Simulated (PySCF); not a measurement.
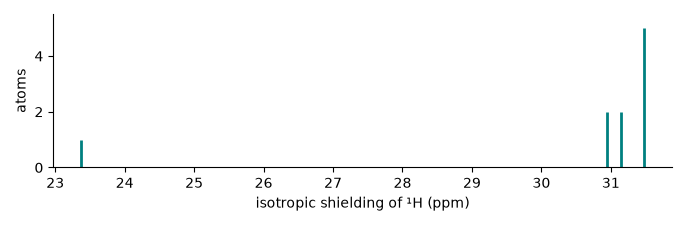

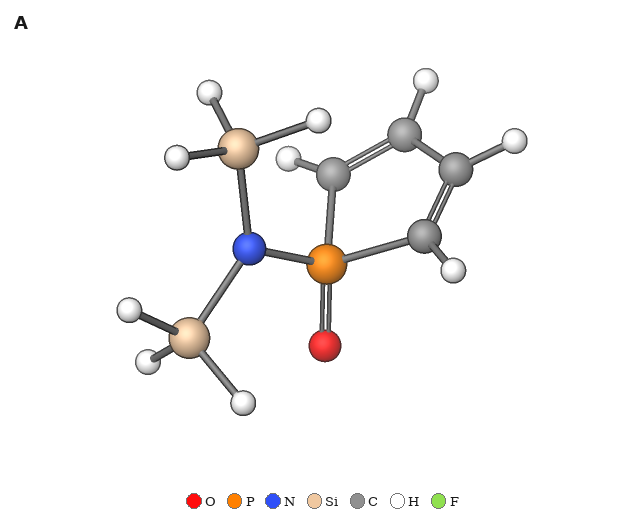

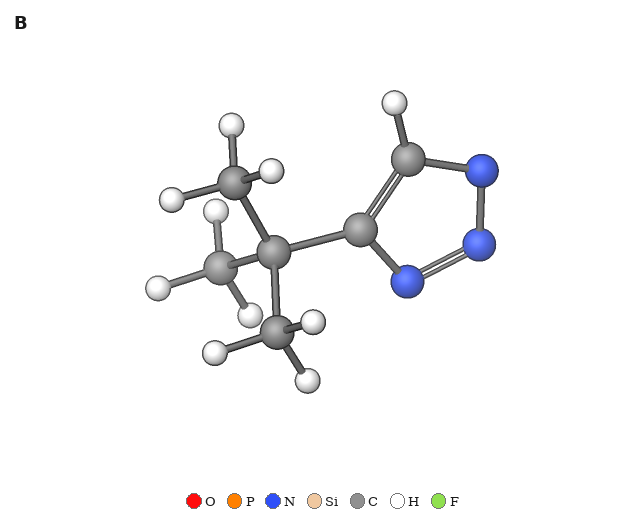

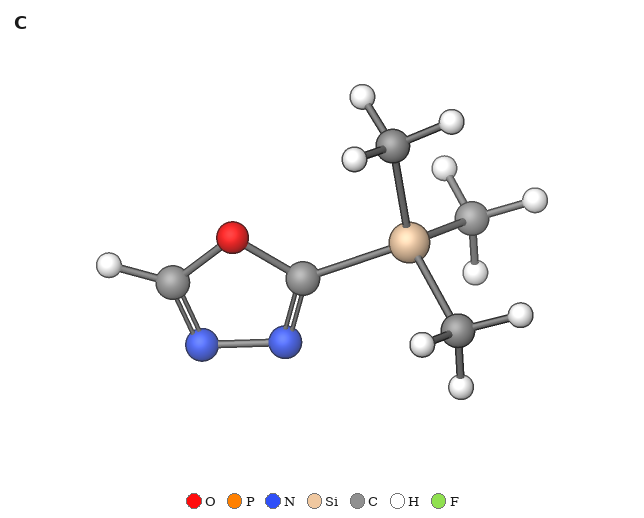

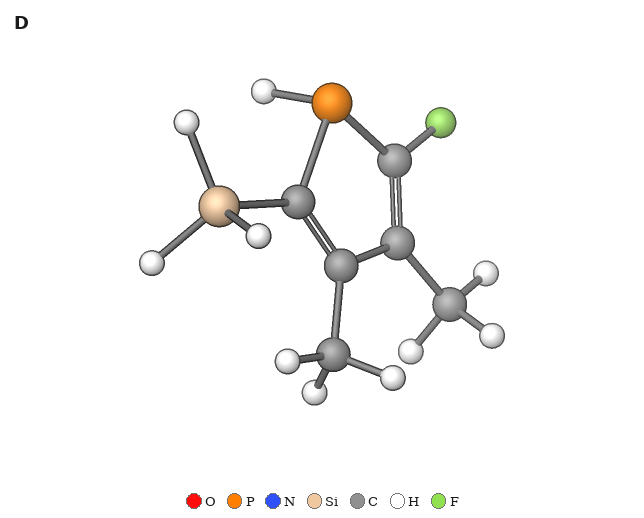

The sticks are computed shieldings of one of the molecules, for one fixed geometry (GFN2-xTB) with near-equal lines merged to their mean. Low shielding means a high chemical shift. Method: GIAO PBE0/pcSseg-1 NMR shielding, non-relativistic, gas phase (PySCF 2.14.0).

Match the spectrum to a structure.

Answer. C, `C[Si](C)(C)c1nnco1`. Its 10 H atoms give lines at 23.38, 30.95 (2 atoms), 31.15 (2 atoms), 31.47 (5 atoms) ppm.

The geometry is semi-empirical. Around P, Si such bond lengths and angles can be off by a tenth of an ångström or more and by several degrees, and values that hang on the shape move with them.

Time and hardware: 4 timed runs behind this (PBE0/pcSseg-1 NMR shielding; inputs of 19 atoms) took 96 s to 2.1 min of wall time each, on one thread (processor not recorded).
